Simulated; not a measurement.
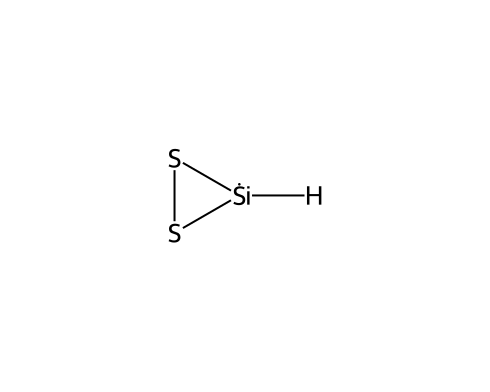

(Drawn from a calculation with the program.)

A structural formula. State: neutral, doublet.

Q: Give its SMILES.

A: [SiH]1SS1

Q: What is the molecular formula?

A: HS2Si.

Q: An optimisation with PBE0-D4/def2-TZVP gave a structure of which point group?

A: Cs.

The PBE0-D4/def2-TZVP relaxation behind this (4 atoms in its input) needed 19 s of wall time on 2 threads of Arm Neoverse V1. The host was shared, so the time is rough. The program was a development build.
